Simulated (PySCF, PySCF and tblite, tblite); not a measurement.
**C5H7N2P: a path driven as rotation about a bond, and NMR exchange**

Aim: the barrier and rate of rotation about a bond in C5H7N2P (`c1nn(C2CC2)cp1`), and what it does to NMR lines.

Programs: PySCF 2.14.0 with density-fitted response routines of our own, and tblite 0.8.0. All values are computed, except where a source is named. Atoms count from 0 throughout.

### 1 The starting structure

15 atoms, charge 0, multiplicity 1; geometry from: force field or distance geometry start.

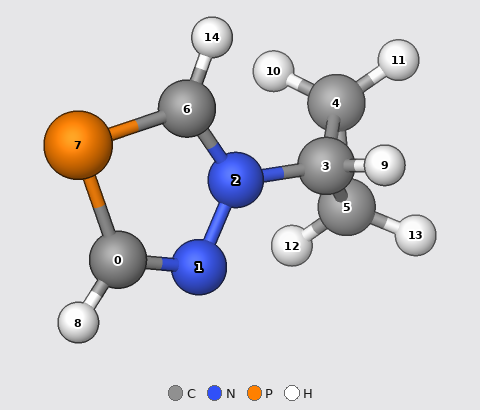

The starting geometry (carbon grey, nitrogen blue, phosphorus orange, hydrogen white), atoms numbered.

### 2 GFN2-xTB relaxation, start minimum

What the job is given:

```
{"job": {"xc": "GFN2-xTB", "basis": "xTB", "kind": "relax"}, "charge": 0, "multiplicity": 1}
C      2.638400     0.386100    -0.747100
N      1.488100     0.918500    -0.275800
N      0.698700    -0.109000     0.124000
C     -0.640700     0.167800     0.708300
C     -1.920500    -0.366600     0.115100
C     -1.633600     1.105100     0.072300
C      1.188300    -1.366600    -0.030500
P      2.869100    -1.427600    -0.762700
H      3.401900     1.055800    -1.110900
H     -0.588700     0.189800     1.805100
H     -1.870400    -0.908000    -0.832100
H     -2.698300    -0.717500     0.781600
H     -1.366400     1.556500    -0.865500
H     -2.193200     1.757400     0.724400
H      0.623000    -2.233800     0.271900
```

On the command line:

```sh
$ OMP_NUM_THREADS=1 python ens_run.py task.json out
```

One launch serves the whole session.

Standard output:

```text
step      E/eV     max force
  0    -614.25295    4.263
  1    -614.58521    1.980
  2    -614.66373    1.094
  3    -614.68376    0.413
  4    -614.70383    0.414
  5    -614.72042    0.472
  6    -614.73427    0.332
  7    -614.74287    0.191
  8    -614.74902    0.181
  9    -614.75292    0.174
 10    -614.75575    0.108
 11    -614.75781    0.110
 12    -614.75948    0.093
 13    -614.76089    0.089
 14    -614.76192    0.074
 15    -614.76260    0.081
 16    -614.76317    0.065
 17    -614.76383    0.082
 18    -614.76470    0.102
 19    -614.76565    0.092
 20    -614.76641    0.060
 21    -614.76696    0.051
 22    -614.76751    0.068
 23    -614.76823    0.085
 24    -614.76905    0.079
 25    -614.76979    0.068
 26    -614.77038    0.052
 27    -614.77092    0.071
 28    -614.77141    0.072
 29    -614.77174    0.045
 30    -614.77192    0.031
 31    -614.77202    0.020
 32    -614.77211    0.026
 33    -614.77217    0.022
 34    -614.77223    0.020
 35    -614.77228    0.021
 36    -614.77233    0.017
 37    -614.77236    0.013
 38    -614.77238    0.009
 39    -614.77239    0.008
 40    -614.77240    0.009
 41    -614.77242    0.009
 42    -614.77243    0.010
 43    -614.77244    0.011
 44    -614.77246    0.014
 45    -614.77249    0.017
 46    -614.77253    0.021
 47    -614.77258    0.021
 48    -614.77263    0.022
 49    -614.77272    0.028
 50    -614.77288    0.045
 51    -614.77317    0.060
 52    -614.77362    0.068
 53    -614.77417    0.080
 54    -614.77493    0.092
 55    -614.77572    0.094
 56    -614.77676    0.097
 57    -614.77806    0.108
 58    -614.76541    0.514
 59    -614.77958    0.073
 60    -614.78041    0.058
 61    -614.77941    0.317
 62    -614.78268    0.061
 63    -614.78362    0.064
 64    -614.77949    0.427
 65    -614.78521    0.067
 66    -614.78620    0.082
 67    -614.78429    0.405
 68    -614.78877    0.089
 69    -614.79018    0.096
 70    -614.78971    0.416
 71    -614.79388    0.075
 72    -614.79565    0.082
 73    -614.79494    0.422
 74    -614.79953    0.084
 75    -614.80120    0.090
 76    -614.79943    0.449
 77    -614.80434    0.069
 78    -614.80578    0.083
 79    -614.80270    0.446
 80    -614.80857    0.079
 81    -614.80999    0.076
 82    -614.80537    0.491
 83    -614.81315    0.079
 84    -614.81468    0.073
 85    -614.81103    0.408
 86    -614.81763    0.080
 87    -614.81887    0.068
 88    -614.81790    0.293
 89    -614.82116    0.065
 90    -614.82195    0.060
 91    -614.82318    0.127
 92    -614.82400    0.054
 93    -614.82446    0.043
 94    -614.82505    0.047
 95    -614.82549    0.056
 96    -614.82601    0.050
 97    -614.82654    0.047
 98    -614.82688    0.050
 99    -614.82712    0.059
100    -614.82732    0.033
101    -614.82754    0.035
102    -614.82773    0.034
103    -614.82783    0.032
104    -614.82795    0.027
105    -614.82814    0.027
106    -614.82825    0.026
107    -614.82837    0.026
108    -614.82848    0.026
109    -614.82861    0.026
110    -614.82874    0.031
111    -614.82884    0.023
112    -614.82892    0.023
113    -614.82901    0.021
114    -614.82910    0.019
115    -614.82920    0.026
116    -614.82928    0.024
117    -614.82935    0.020
118    -614.82942    0.014
119    -614.82947    0.015
120    -614.82950    0.013
121    -614.82953    0.009
122    -614.82954    0.006
123    -614.82956    0.007
124    -614.82956    0.006
125    -614.82957    0.005
126    -614.82957    0.003
```

Gain 0.577 eV; displacement 0.93 Å root mean square.

### 3 Relaxed scan, rotation

What the job is given:

```
{"job": {"xc": "GFN2-xTB", "basis": "xTB", "coordinate": [["t", [1, 2, 3, 4], 0.16666666666666666], ["t", [1, 2, 3, 5], 0.16666666666666666], ["t", [1, 2, 3, 9], 0.16666666666666666], ["t", [6, 2, 3, 4], 0.16666666666666666], ["t", [6, 2, 3, 5], 0.16666666666666666], ["t", [6, 2, 3, 9], 0.16666666666666666]], "kind": "drive"}, "charge": 0, "multiplicity": 1}
C      2.210294     0.120093    -1.217202
N      0.957699     0.360836    -0.932006
N      0.588254    -0.320864     0.134273
C     -0.745770    -0.199646     0.614282
C     -1.854591    -0.009515    -0.379741
C     -1.434482     1.128905     0.496137
C      1.534554    -1.095554     0.693190
P      3.035984    -1.002052    -0.147083
H      2.644505     0.612949    -2.068863
H     -0.919066    -0.810522     1.490574
H     -1.569343     0.033798    -1.418988
H     -2.797008    -0.498978    -0.189555
H     -0.870683     1.924706     0.035769
H     -2.081483     1.440370     1.301241
H      1.296723    -1.676535     1.566057
```

Standard output:

```text
point  coordinate     E/eV
  0     44.800     -614.82448
  1     59.700     -614.81257
  2     74.700     -614.79870
  3     89.700     -614.78649
  4    104.800     -614.77682
  5    119.800     -614.76941
  6    134.800     -614.76113
  7    149.800     -614.75199
  8    164.900     -614.75207
  9    180.100     -614.76901
 10    195.100     -614.79730
 11    209.900     -614.81137
```

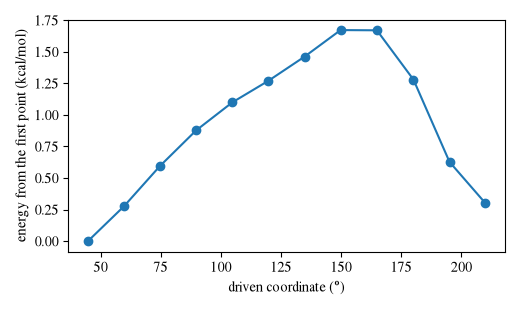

Energy along the scan.

### 4 Nudged elastic band, leg 1

The job, as its differences from that of step 3:

```diff
@@ -1,2 +1,2 @@
-{"job": {"xc": "GFN2-xTB", "basis": "xTB", "coordinate": [["t", [1, 2, 3, 4], 0.16666666666666666], ["t", [1, 2, 3, 5], 0.16666666666666666], ["t", [1, 2, 3, 9], 0.16666666666666666], ["t", [6, 2, 3, 4], 0.16666666666666666], ["t", [6, 2, 3, 5], 0.16666666666666666], ["t", [6, 2, 3, 9], 0.16666666666666666]], "kind": "drive"}, "charge": 0, "multiplicity": 1}
+{"job": {"xc": "GFN2-xTB", "basis": "xTB", "kind": "neb"}, "charge": 0, "multiplicity": 1}
 C      2.210294     0.120093    -1.217202
```

Standard output:

```text
image   E - E0 / eV
  0       0.0000
  1       0.0187
  2       0.0447
  3       0.0615
  4       0.0784
  5       0.0590
  6       0.0178
```

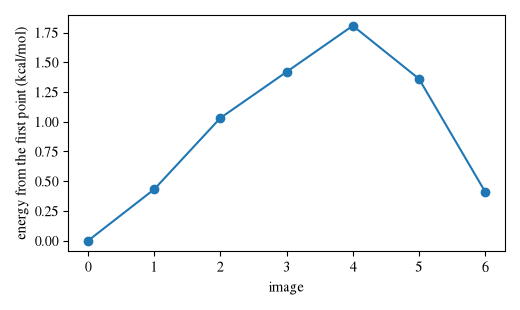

Energy along the band.

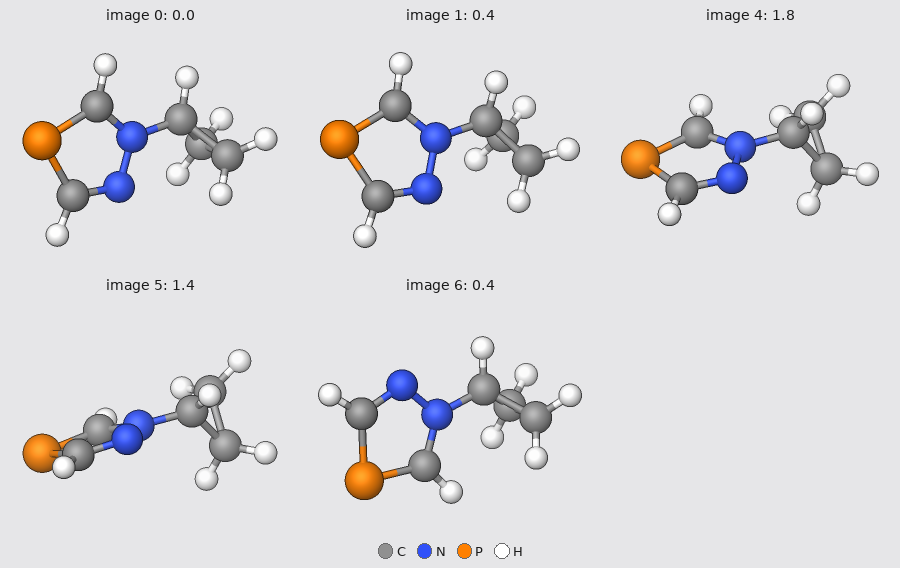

Images along the band, with energies in kcal/mol.

### 5 Saddle search, leg 1

What the job is given:

```
{"job": {"xc": "GFN2-xTB", "basis": "xTB", "kind": "saddle"}, "charge": 0, "multiplicity": 1}
C      2.678799     0.394679    -0.496770
N      1.610916     0.843542     0.102707
N      0.672891    -0.085745     0.135992
C     -0.571431     0.258721     0.738979
C     -1.832875    -0.448463     0.357798
C     -1.612366     0.964606    -0.087361
C      0.996818    -1.264341    -0.425826
P      2.591115    -1.263532    -1.076162
H      3.521904     1.054559    -0.602703
H     -0.445163     0.591954     1.762823
H     -1.787141    -1.223589    -0.391096
H     -2.552172    -0.644307     1.137555
H     -1.389504     1.141482    -1.127994
H     -2.174328     1.755915     0.382177
H      0.292537    -2.075481    -0.410120
```

Standard output:

```text
step      E/eV     max force
  0    -614.75121   0.0571
  1    -614.75082   0.0384
  2    -614.75010   0.1118
  3    -614.75073   0.0088
  4    -614.75070   0.0175
  5    -614.75070   0.0024
lowest wavenumbers (cm-1): -53.1 118.8 202.0 341.4 433.1 454.1
```

Point group C1; 1 imaginary mode, 53i cm⁻¹, carried by C5, C4, N1, C0. Steps downhill from it reached both ends.

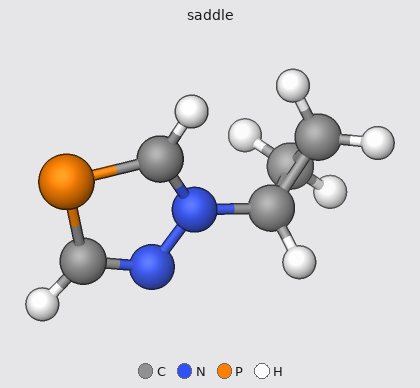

The saddle point.

### 6 Shieldings, start: CAM-B3LYP/pcSseg-1

What the job is given:

```
{"job": {"kind": "nmr", "xc": "CAM-B3LYP", "basis": "pcSseg-1", "pop": false}, "charge": 0, "multiplicity": 1}
C      2.210294     0.120093    -1.217202
N      0.957699     0.360836    -0.932006
N      0.588254    -0.320864     0.134273
C     -0.745770    -0.199646     0.614282
C     -1.854591    -0.009515    -0.379741
C     -1.434482     1.128905     0.496137
C      1.534554    -1.095554     0.693190
P      3.035984    -1.002052    -0.147083
H      2.644505     0.612949    -2.068863
H     -0.919066    -0.810522     1.490574
H     -1.569343     0.033798    -1.418988
H     -2.797008    -0.498978    -0.189555
H     -0.870683     1.924706     0.035769
H     -2.081483     1.440370     1.301241
H      1.296723    -1.676535     1.566057
```

Standard output:

```text
coarse grid: 13520 points
cycle   1  E = -645.2317267527  dE =  1.840e+00  |g| = 4.320e-01  |ddm| = 3.662e+00
cycle   2  E = -645.2156071582  dE =  1.612e-02  |g| = 5.626e-01  |ddm| = 8.356e-01
cycle   3  E = -645.2794231595  dE = -6.382e-02  |g| = 6.430e-02  |ddm| = 4.417e-01
cycle   4  E = -645.2801753645  dE = -7.522e-04  |g| = 3.572e-02  |ddm| = 8.465e-02
cycle   5  E = -645.2804854681  dE = -3.101e-04  |g| = 8.597e-03  |ddm| = 3.502e-02
cycle   6  E = -645.2805021381  dE = -1.667e-05  |g| = 2.994e-03  |ddm| = 1.040e-02
cycle   7  E = -645.2805044155  dE = -2.277e-06  |g| = 1.039e-03  |ddm| = 2.999e-03
final grid: 127560 points
cycle   8  E = -645.3420185803  dE = -3.190e-05  |g| = 3.873e-03  |ddm| = 1.708e-02
cycle   9  E = -645.3420183623  dE =  2.180e-07  |g| = 4.136e-03  |ddm| = 6.804e-03
cycle  10  E = -645.3420223754  dE = -4.013e-06  |g| = 7.717e-04  |ddm| = 3.817e-03
cycle  11  E = -645.3420225012  dE = -1.258e-07  |g| = 2.918e-04  |ddm| = 8.529e-04
cycle  12  E = -645.3420225202  dE = -1.900e-08  |g| = 6.383e-05  |ddm| = 2.514e-04
cycle  13  E = -645.3420225214  dE = -1.174e-09  |g| = 1.921e-05  |ddm| = 9.352e-05
cycle  14  E = -645.3420225215  dE = -1.594e-10  |g| = 1.029e-05  |ddm| = 3.594e-05
converged SCF energy = -645.3420225215

GIAO shielding tensors (ppm)
atom      isotropic    diamagn.    paramagn.     s11        s22        s33       span
  0 C       11.414     259.042    -247.628   -120.761     25.631    129.370    250.131
  1 N      -98.814     326.553    -425.366   -378.970   -107.037    189.566    568.536
  2 N        5.068     330.821    -325.753   -102.497      3.964    113.738    216.235
  3 C      147.836     244.967     -97.131    109.106    119.460    214.942    105.836
  4 C      174.828     251.837     -77.009    141.230    174.053    209.201     67.971
  5 C      174.810     251.839     -77.029    141.150    174.043    209.236     68.087
  6 C       15.069     255.488    -240.419   -127.858     46.440    126.625    254.483
  7 P      180.603     967.813    -787.210     50.377     65.426    426.007    375.630
  8 H       23.106      30.919      -7.813     20.925     21.746     26.647      5.722
  9 H       28.277      32.220      -3.943     20.370     28.821     35.641     15.271
 10 H       30.118      31.309      -1.191     23.593     28.668     38.094     14.501
 11 H       30.841      30.205       0.635     25.029     26.592     40.901     15.871
 12 H       30.131      31.320      -1.190     23.606     28.687     38.100     14.494
 13 H       30.839      30.211       0.627     25.034     26.588     40.895     15.861
 14 H       22.984      31.546      -8.562     20.377     21.263     27.310      6.932
```

It took 34 s on 1 thread of Arm Neoverse V2, shared host; peak memory 0.89 GiB.

Key values: HOMO -7.88 eV, LUMO 0.70 eV; dipole 2.75 D.

(Continued in part 2 of 2.)
